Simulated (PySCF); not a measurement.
**Atomic calculation, with input and output: Au⁺**

Au⁺, configuration 1s2 2s2 2p6 3s2 3p6 3d10 4s2 4p6 4d10 4f14 5s2 5p6 5d9 6p1, multiplicity 3. Computed at this level: unrestricted PBE0, def2-TZVPPD with ECP60, scalar-relativistic core potential (PySCF).

**Log (extracts)**
```
damping factor = 0
level_shift factor = 0
DIIS = <class 'pyscf.scf.diis.CDIIS'>
diis_start_cycle = 1
diis_space = 10
diis_damp = 0
SCF conv_tol = 1e-09
SCF conv_tol_grad = None
number electrons alpha = 10  beta = 8
XC functionals = PBE0
    C. Adamo and V. Barone.,  J. Chem. Phys. 110, 6158 (1999)
    M. Ernzerhof and G. E. Scuseria.,  J. Chem. Phys. 110, 5029 (1999)
cycle= 1 E= -135.030634296011  delta_E= -0.00847  |g|= 0.0278  |ddm|= 0.247
cycle= 2 E= -135.030881492222  delta_E= -0.000247  |g|= 0.0132  |ddm|= 0.0428
cycle= 3 E= -135.030943533857  delta_E= -6.2e-05  |g|= 0.00408  |ddm|= 0.0127
cycle= 4 E= -135.030951883985  delta_E= -8.35e-06  |g|= 0.000628  |ddm|= 0.0062
cycle= 5 E= -135.03095252716  delta_E= -6.43e-07  |g|= 8.56e-05  |ddm|= 0.00251
cycle= 6 E= -135.030952548362  delta_E= -2.12e-08  |g|= 5.82e-06  |ddm|= 0.000535
cycle= 7 E= -135.030952548416  delta_E= -5.38e-11  |g|= 5.84e-07  |ddm|= 2.7e-05
converged SCF energy = -135.030952548416  <S^2> = 2.0007124  2S+1 = 3.0004749
```

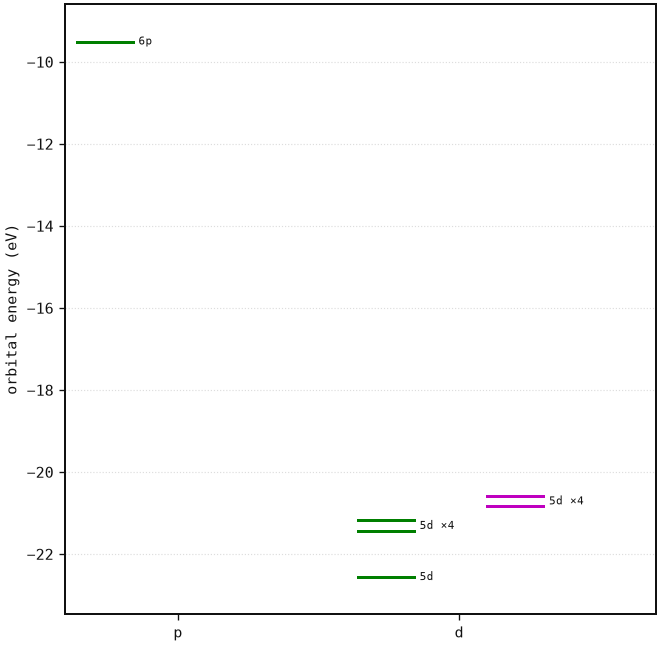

Orbital energies of the mean field, from the top down to −22.6 eV, by angular momentum, α spin at the left of each column and β at the right; ×n counts the orbitals under one label. Empty levels that the record names by l alone aren't drawn. The highest filled orbital is 6p α at −9.51 eV, the lowest empty one d β at −16.4 eV.

**Input file**
```python
from pyscf import gto, scf, dft, mp, cc
mol = gto.M(atom="Au 0 0 0", charge=1, spin=2, symmetry="D2h",
            basis="def2-TZVPPD",
            ecp="def2-TZVPPD")
mf = dft.UKS(mol, xc="PBE0")
mf.irrep_nelec = {'Ag': (3, 2), 'B1g': (1, 1), 'B2g': (1, 1), 'B3g': (1, 1), 'B1u': (2, 1), 'B2u': (1, 1), 'B3u': (1, 1)}
mf.kernel()
```

The script is an equivalent of what the driver set up; the driver started from orbitals of its own, so the log can be shorter than this script's would be, and it computed the properties (radii, ⟨L²⟩, response) afterwards. It held the occupations shell by shell, which the script's counts by irreducible representation don't always enforce.

**Results in brief**

```tsv
quantity	value
outcome	converged
total energy (valence electrons, under a core potential)	−135.030953 hartree
⟨S²⟩	2.001
⟨L²⟩	8.03
SCF iterations	7
hardware	1 CPU thread, shared host
CPU time	0.84 s (integrals apart)
```

**Remarks**

The driver held the occupations shell by shell, and empty s levels lie below the filled 6p. This is not the ground configuration of the species. ⟨L²⟩ departs from that of the intended term, so the determinant mixes terms.
